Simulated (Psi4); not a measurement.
**CH₅B: property calculation**

- system: CH₅B, SMILES [H]B([H])C
- method: OMP2/pcSseg-1, RHF, DKH3 (Psi4 1.11)

The run did not end well. The geometry comes from this level: GFN2-xTB.

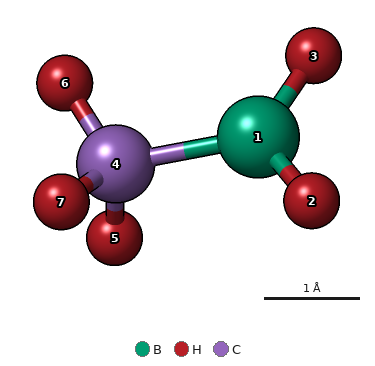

*The structure as given in the input (ball-and-stick view, seen at a tilt; atoms are numbered from 1 in the order of the input).*

Bond lengths as drawn: B–C 1.56 Å, B–H 1.17 Å and C–H 1.09 Å.

### The input (calc.py)
```python
import psi4

psi4.set_memory(1600000000)
psi4.set_num_threads(1)
psi4.set_output_file('output.dat', False)

geom = psi4.geometry("""
B      0.444840     0.781100     0.006260
H      1.614940     0.782320     0.008990
H     -0.129680     1.798100    -0.061390
C     -0.337160    -0.573970     0.039720
H     -0.405600    -0.929380    -0.991140
H     -1.358290    -0.496260     0.405500
H      0.170950    -1.361910     0.592050
symmetry c1
no_reorient
no_com
""")

psi4.set_options({
    'freeze_core': True,
    'mp2_type': 'df',
    'scf_type': 'df',
    'df_basis_mp2': 'cc-pvdz-ri',
    'ints_tolerance': 1e-07,
    'screening': 'csam',
    'relativistic': 'dkh',
    'dkh_order': 3,
})

E, wfn = psi4.energy("omp2/pcSseg-1", return_wfn=True)
psi4.oeprop(wfn, "DIPOLE", "NO_OCCUPATIONS", "QUADRUPOLE", "MULLIKEN_CHARGES")
print('E =', round(E, 9))
for k, v in sorted(psi4.core.scalar_variables().items()):
    print(f'{k:45s} {v:18.10f}')
```

Launched with:
```bash
python calc.py
```

### Output
```
Psi4 1.11 release

Relativistic analytic gradients are not implemented yet, re-routing to finite differences.
    For method 'OMP2', SCF Algorithm Type (re)set to DISK_DF.

   => Loading Basis Set <=

    Name: PCSSEG-1
    Role: ORBITAL
    Keyword: BASIS

         ---------------------------------------------------------
                                   SCF
                              RHF Reference
                        1 Threads,   1525 MiB Core
         ---------------------------------------------------------

  ==> Geometry <==

    Molecular point group: c1
    Full point group: C1

    Geometry (in Angstrom), charge = 0, multiplicity = 1:

       Center              X                  Y                   Z               Mass
    ------------   -----------------  -----------------  -----------------  -----------------
         B            0.444840000000     0.781100000000     0.006260000000    11.009305360000
         H            1.614940000000     0.782320000000     0.008990000000     1.007825032230
         H           -0.129680000000     1.798100000000    -0.061390000000     1.007825032230
         C           -0.337160000000    -0.573970000000     0.039720000000    12.000000000000
         H           -0.405600000000    -0.929380000000    -0.991140000000     1.007825032230
         H           -1.358290000000    -0.496260000000     0.405500000000     1.007825032230
         H            0.170950000000    -1.361910000000     0.592050000000     1.007825032230

  Running in c1 symmetry.

  Rotational constants: A =      3.27251  B =      0.71195  C =      0.65371 [cm^-1]
  Rotational constants: A =  98107.42069  B =  21343.78191  C =  19597.64519 [MHz]
  Nuclear repulsion =   31.931012594416508

  Charge       = 0
  Multiplicity = 1
  Electrons    = 16
  Nalpha       = 8
  Nbeta        = 8

  ==> Algorithm <==

  SCF Algorithm Type is DISK_DF.
  DIIS enabled.
  MOM disabled.
  Fractional occupation disabled.
  Guess Type is SAD.
  Energy threshold   = 1.00e-08
  Density threshold  = 1.00e-08
  Integral threshold = 1.00e-07

  ==> Primary Basis <==

  Basis Set: PCSSEG-1
    Blend: PCSSEG-1
    Number of shells: 29
    Number of basis functions: 59
    Number of Cartesian functions: 61
    Spherical Harmonics?: true
    Max angular momentum: 2

   => Loading Basis Set <=

    Name: (PCSSEG-1 AUX)
    Role: JKFIT
    Keyword: DF_BASIS_SCF

   => Loading Basis Set <=

    Name: (PCSSEG-1 AUX)
    Role: DECON
    Keyword: BASIS_RELATIVISTIC

  ==> Integral Setup <==

  ==> DiskDFJK: Density-Fitted J/K Matrices <==

    J tasked:                  Yes
    K tasked:                  Yes
    wK tasked:                  No
    Integrals threads:           1
    Memory [MiB]:             1144
    Algorithm:                Core
    Integral Cache:           SAVE
    Schwarz Cutoff:          1E-07
    Fitting Condition:       1E-10

   => Auxiliary Basis Set <=

  Basis Set: (PCSSEG-1 AUX)
    Blend: DEF2-UNIVERSAL-JKFIT
    Number of shells: 80
    Number of basis functions: 240
    Number of Cartesian functions: 278
    Spherical Harmonics?: true
    Max angular momentum: 4

    Computing 3-order Douglas-Kroll-Hess integrals.
    Adding Douglas-Kroll-Hess corrections to the potential integrals.
  Minimum eigenvalue in the overlap matrix is 1.0736104826E-02.
  Reciprocal condition number of the overlap matrix is 1.9387120426E-03.
    Using symmetric orthogonalization.

  ==> Pre-Iterations <==

  SCF Guess: Superposition of Atomic Densities via on-the-fly atomic UHF (no occupation information).

   -------------------------
    Irrep   Nso     Nmo
   -------------------------
     A         59      59
   -------------------------
    Total      59      59
   -------------------------

  ==> Iterations <==

                           Total Energy        Delta E     RMS |[F,P]|

   @DF-RHF iter SAD:   -64.65806109494763   -6.46581e+01   0.00000e+00
   @DF-RHF iter   1:   -65.37660721078289   -7.18546e-01   5.87809e-03 DIIS/ADIIS
   @DF-RHF iter   2:   -65.44002006471239   -6.34129e-02   2.36572e-03 DIIS/ADIIS
   @DF-RHF iter   3:   -65.45051228416841   -1.04922e-02   4.38502e-04 DIIS/ADIIS
   @DF-RHF iter   4:   -65.45137561720676   -8.63333e-04   7.93436e-05 DIIS
   @DF-RHF iter   5:   -65.45140188640966   -2.62692e-05   2.05461e-05 DIIS
   @DF-RHF iter   6:   -65.45140404090660   -2.15450e-06   3.05290e-06 DIIS
   @DF-RHF iter   7:   -65.45140408892868   -4.80221e-08   5.98434e-07 DIIS
   @DF-RHF iter   8:   -65.45140409108490   -2.15621e-09   1.42699e-07 DIIS
   @DF-RHF iter   9:   -65.45140409123954   -1.54643e-10   4.18653e-08 DIIS
   @DF-RHF iter  10:   -65.45140409125523   -1.56888e-11   1.38500e-08 DIIS
   @DF-RHF iter  11:   -65.45140409125723   -2.00373e-12   2.37947e-09 DIIS
  Energy and wave function converged.

  ==> Post-Iterations <==

    Orbital Energies [Eh]
    ---------------------

    Doubly Occupied:

       1A    -11.196358     2A     -7.592814     3A     -0.951513
       4A     -0.673057     5A     -0.571581     6A     -0.547708
       7A     -0.475559     8A     -0.467225

    Virtual:

       9A      0.086512    10A      0.174838    11A      0.222786
      12A      0.229013    13A      0.250705    14A      0.268298
      15A      0.298891    16A      0.364718    17A      0.459424
      18A      0.485911    19A      0.509885    20A      0.606540
      21A      0.709699    22A      0.820993    23A      0.829768
      24A      0.854611    25A      0.889464    26A      0.934505
      27A      0.956469    28A      1.272939    29A      1.495186
      30A      1.566767    31A      1.632350    32A      1.762669
      33A      1.908847    34A      1.927461    35A      1.975818
      36A      2.213641    37A      2.217495    38A      2.240880
      39A      2.244130    40A      2.344686    41A      2.366425
      42A      2.555018    43A      2.598634    44A      2.620031
      45A      2.634249    46A      2.733264    47A      2.799115
      48A      2.809086    49A      3.014853    50A      3.083848
      51A      3.087088    52A      3.392614    53A      3.433783
      54A      3.453779    55A      3.556785    56A      3.817539
      57A      4.490398    58A      4.770303    59A      4.799164

    Final Occupation by Irrep:
              A
    DOCC [     8 ]
    NA   [     8 ]
    NB   [     8 ]

  @DF-RHF Final Energy:   -65.45140409125723

   => Energetics <=

    Nuclear Repulsion Energy =             31.9310125944165080
    One-Electron Energy =                -149.8132035133351394
    Two-Electron Energy =                  52.4307868276614144
    Total Energy =                        -65.4514040912572170

Computation Completed

Properties will be evaluated at   0.000000,   0.000000,   0.000000 [a0]

Properties computed using the SCF density matrix

 Multipole Moments:

 ------------------------------------------------------------------------------------
     Multipole            Electronic (a.u.)      Nuclear  (a.u.)        Total (a.u.)
 ------------------------------------------------------------------------------------

 L = 1.  Multiply by 2.5417464519 to convert [e a0] to [Debye]
 Dipole X            :         -0.2434052            0.1768028           -0.0666024
 Dipole Y            :         -0.6122780            0.4810298           -0.1312483
 Dipole Z            :         -0.4475563            0.4225995           -0.0249569
 Magnitude           :                                                    0.1492811

 ------------------------------------------------------------------------------------

	total time  =          0 seconds =       0.00 minutes
  Constructing Basis Sets for DFOCC...

   => Loading Basis Set <=

    Name: (PCSSEG-1 AUX)
    Role: JKFIT
    Keyword: DF_BASIS_SCF

   => Loading Basis Set <=

    Name: (PCSSEG-1 AUX)
    Role: RIFIT
    Keyword: DF_BASIS_CC

  Module DFOCC Options:
  ----------------------------------------------------------------------------
  ACTIVE                        => (empty)
  BASIS_RELATIVISTIC            => (empty)
  BENCH                         => (empty)
  CC_DIIS_MAX_VECS              => (empty)
  CC_DIIS_MIN_VECS              => (empty)
  CC_LAMBDA                     => (empty)
  CC_MAXITER                    => (empty)
  CC_TYPE                       => (empty)
  CHOLESKY                      => FALSE           !
  CHOLESKY_TOLERANCE            => (empty)
  CI_TYPE                       => (empty)
  COMPUT_S2                     => (empty)
  CUBEPROP_BASIS_FUNCTIONS      => (empty)
  CUBEPROP_FILEPATH             => (empty)
  CUBEPROP_ISOCONTOUR_THRESHOLD => (empty)
  CUBEPROP_ORBITALS             => (empty)
  CUBEPROP_TASKS                => (empty)
  CUBIC_BASIS_TOLERANCE         => (empty)
  CUBIC_BLOCK_MAX_POINTS        => (empty)
  CUBIC_GRID_OVERAGE            => (empty)
  CUBIC_GRID_SPACING            => (empty)
  CUTOFF                        => (empty)
  DDX                           => (empty)
  DEBUG                         => (empty)
  DERTYPE                       => (empty)
  DF_BASIS_CC                   => (empty)
  DIE_IF_NOT_CONVERGED          => (empty)
  DKH_ORDER                     => 3               !
  DOCC                          => (empty)
  DO_DIIS                       => (empty)
  DO_LEVEL_SHIFT                => (empty)
  DO_SCS                        => FALSE           !
  DO_SOS                        => FALSE           !
  E3_SCALE                      => (empty)
  EKT_IP                        => (empty)
  EXTERNAL_POTENTIAL_SYMMETRY   => (empty)
  E_CONVERGENCE                 => 1e-06           !
  FREEZE_CORE                   => 1               !
  FREEZE_CORE_POLICY            => (empty)
  FROZEN_DOCC                   => (empty)
  FROZEN_UOCC                   => (empty)
  HESS_TYPE                     => (empty)
  INTEGRAL_CUTOFF               => (empty)
  INTEGRAL_PACKAGE              => (empty)
  LEVEL_SHIFT                   => (empty)
  LINEQ_SOLVER                  => (empty)
  LITERAL_CFOUR                 => (empty)
  LS_THC_BASIS_TOLERANCE        => (empty)
  LS_THC_DF                     => (empty)
  LS_THC_PRUNING_SCHEME         => (empty)
  LS_THC_RADIAL_POINTS          => (empty)
  LS_THC_SPHERICAL_POINTS       => (empty)
  LS_THC_S_EPSILON              => (empty)
  LS_THC_WEIGHTS_TOLERANCE      => (empty)
  MAT_NUM_COLUMN_PRINT          => (empty)
  MAX_MOGRAD_CONVERGENCE        => (empty)
  MAX_RADIAL_MOMENT             => (empty)
  MBIS_D_CONVERGENCE            => (empty)
  MBIS_MAXITER                  => (empty)
  MBIS_PRUNING_SCHEME           => (empty)
  MBIS_RADIAL_POINTS            => (empty)
  MBIS_SPHERICAL_POINTS         => (empty)
  MOLDEN_WITH_VIRTUAL           => (empty)
  MOLDEN_WRITE                  => (empty)
  MO_DIIS_NUM_VECS              => (empty)
  MO_MAXITER                    => (empty)
  MO_STEP_MAX                   => (empty)
  MP2_AMP_TYPE                  => (empty)
  MP2_OS_SCALE                  => (empty)
  MP2_SOS_SCALE                 => (empty)
  MP2_SOS_SCALE2                => (empty)
  MP2_SS_SCALE                  => (empty)
  MP2_TYPE                      => DF              !
  MP_TYPE                       => (empty)
  NAT_ORBS                      => FALSE           !
  NUM_FROZEN_DOCC               => (empty)
  NUM_FROZEN_UOCC               => (empty)
  NUM_GPUS                      => (empty)
  OCC_ORBS_PRINT                => (empty)
  OEPROP                        => (empty)
  OO_SCALE                      => (empty)
  OPT_METHOD                    => (empty)
  ORBITAL_OPTIMIZER_PACKAGE     => (empty)
  ORB_OPT                       => TRUE            !
  ORB_RESP_SOLVER               => (empty)
  ORTH_TYPE                     => (empty)
  PARENT_SYMMETRY               => (empty)
  PCG_BETA_TYPE                 => (empty)
  PCG_CONVERGENCE               => (empty)
  PCG_MAXITER                   => (empty)
  PCM                           => (empty)
  PE                            => (empty)
  PPL_TYPE                      => (empty)
  PRINT                         => (empty)
  PRINT_NOONS                   => (empty)
  PROPERTIES                    => (empty)
  PROPERTIES_ORIGIN             => (empty)
  PUREAM                        => (empty)
  QCHF                          => (empty)
  QC_MODULE                     => (empty)
  RAS1                          => (empty)
  RAS2                          => (empty)
  RAS3                          => (empty)
  RAS4                          => (empty)
  READ_SCF_3INDEX               => (empty)
  REGULARIZATION                => (empty)
  REG_PARAM                     => (empty)
  RELATIVISTIC                  => DKH             !
  REMP_A                        => (empty)
  RESTRICTED_DOCC               => (empty)
  RESTRICTED_UOCC               => (empty)
  RMS_MOGRAD_CONVERGENCE        => (empty)
  R_CONVERGENCE                 => (empty)
  SCF_TYPE                      => DISK_DF         !
  SCREENING                     => CSAM            !
  SCS_TYPE                      => (empty)
  SOCC                          => (empty)
  SOS_TYPE                      => (empty)
  TRIPLES_IABC_TYPE             => (empty)
  WFN                           => (empty)
  WFN_TYPE                      => DF-OMP2         !
  WRITER_FILE_LABEL             => (empty)
  ZORA_BASIS_TOLERANCE          => (empty)
  ZORA_NR_DEBUG                 => (empty)
  ZORA_PRUNING_SCHEME           => (empty)
  ZORA_RADIAL_POINTS            => (empty)
  ZORA_SPHERICAL_POINTS         => (empty)

	Warning: cc_lambda option is changed to TRUE
	For this residual convergence, default PCG convergence is:     1.00e-07
	For this energy convergence, default RMS orbital gradient is:     3.16e-07
	For this energy convergence, default MAX orbital gradient is:     2.00e-06

 ==============================================================================
 ==============================================================================
 ==============================================================================

                      DF-OMP2 (DF-OO-MP2)

 ==============================================================================
 ==============================================================================
 ==============================================================================

	MO spaces...

	 FC   OCC   VIR   FV
	----------------------
	  2    6    51    0
	Reading DF integrals from disk ...
	Number of basis functions in the DF-HF basis: 240
	Number of basis functions in the DF-CC basis: 166

	Minimum required memory for amplitudes:      2.14 MB

	Computing DF-MP2 energy using SCF MOs (Canonical DF-MP2)...
	=======================================================================
	Nuclear Repulsion Energy (a.u.)    :    31.93101259441651
	DF-HF Energy (a.u.)                :   -65.45140409125723
	REF Energy (a.u.)                  :   -65.45140409125723
	DF-MP2 Correlation Energy (a.u.)   :    -0.23774117397099
	DF-MP2 Total Energy (a.u.)         :   -65.68914526522822
	=======================================================================

	Number of independent-pairs: 420

 ==============================================================================
 ================ Performing DF-OMP2 iterations... ============================
 ==============================================================================
	            Minimizing DF-MP2-L Functional
	            ------------------------------
 Iter       E_total           DE           RMS MO Grad      MAX MO Grad      RMS T2
 ----    ---------------    ----------     -----------      -----------     ----------
	successfully fired up coupled DIIS...
   1             -nan          -nan           -nan         0.00e+00            -nan

 ==============================================================================
 ======================== DF-OMP2 ITERATIONS ARE CONVERGED ====================
 ==============================================================================

	Computing MP2 energy using optimized MOs...
	=======================================================================
	Nuclear Repulsion Energy (a.u.)    :    31.93101259441651
	DF-HF Energy (a.u.)                :   -65.45140409125723
	REF Energy (a.u.)                  :                 -nan
	DF-MP2 Correlation Energy (a.u.)   :                 -nan
	DF-MP2 Total Energy (a.u.)         :                 -nan
	=======================================================================

	=======================================================================
	================ DF-OMP2 FINAL RESULTS ================================
	=======================================================================
	Nuclear Repulsion Energy (a.u.)    :    31.93101259441651
	DF-HF Energy (a.u.)                :   -65.45140409125723
	REF Energy (a.u.)                  :                 -nan
	DF-OMP2 Correlation Energy (a.u.)  :                 -nan
	Edfomp2 - Eref (a.u.)              :                 -nan
	DF-OMP2 Total Energy (a.u.)        :                 -nan
	=======================================================================

	total time  =          0 seconds =       0.00 minutes

Properties will be evaluated at   0.000000,   0.000000,   0.000000 [a0]
OEProp: No title given, name of density matrix used for the following properties is 'T'

 Multipole Moments:

 ------------------------------------------------------------------------------------
     Multipole            Electronic (a.u.)      Nuclear  (a.u.)        Total (a.u.)
 ------------------------------------------------------------------------------------

 L = 1.  Multiply by 2.5417464519 to convert [e a0] to [Debye]
 Dipole X            :               -nan            0.1768028                 -nan
 Dipole Y            :               -nan            0.4810298                 -nan
 Dipole Z            :               -nan            0.4225995                 -nan
 Magnitude           :                                                         -nan

 L = 2.  Multiply by 1.3450342976 to convert [e a0^2] to [Debye ang]
 Quadrupole XX       :               -nan           22.6227293                 -nan
 Quadrupole XY       :               -nan           16.9513671                 -nan
 Quadrupole XZ       :               -nan           -0.3268181                 -nan
 Quadrupole YY       :               -nan           42.2715644                 -nan
 Quadrupole YZ       :               -nan           -1.0788150                 -nan
 Quadrupole ZZ       :               -nan            5.3952487                 -nan
 Traceless XX        :               -nan           -0.8071182                 -nan
 Traceless YY        :               -nan           18.8417169                 -nan
 Traceless ZZ        :               -nan          -18.0345988                 -nan

 ------------------------------------------------------------------------------------
  Mulliken Charges: (a.u.)
   Center  Symbol    Alpha    Beta     Spin     Total
       1     B        -nan     -nan     -nan     -nan
       2     H        -nan     -nan     -nan     -nan
       3     H        -nan     -nan     -nan     -nan
       4     C        -nan     -nan     -nan     -nan
       5     H        -nan     -nan     -nan     -nan
       6     H        -nan     -nan     -nan     -nan
       7     H        -nan     -nan     -nan     -nan

   Total alpha =     -nan, Total beta =     -nan, Total charge =     -nan

  Natural Orbital Occupations:
```

### Standard output
```
Traceback (most recent call last):
  [frames left out]
RuntimeError:
Fatal Error: Matrix::diagonalize: DSYEV failed!
```

### Outcome

- outcome: ended with an error
- basis functions: 59
- hardware: 1 thread of Intel Xeon (Granite Rapids), 192 GiB of memory available, shared host
- wall time: 1.8 s
- peak memory: 0.2 GiB

Settings noted for this run: df_basis_mp2 set to cc-pvdz-ri; ints_tolerance set to 1e-07; screening set to csam. The run ended with an error: “Fatal Error: Matrix::diagonalize: DSYEV failed”
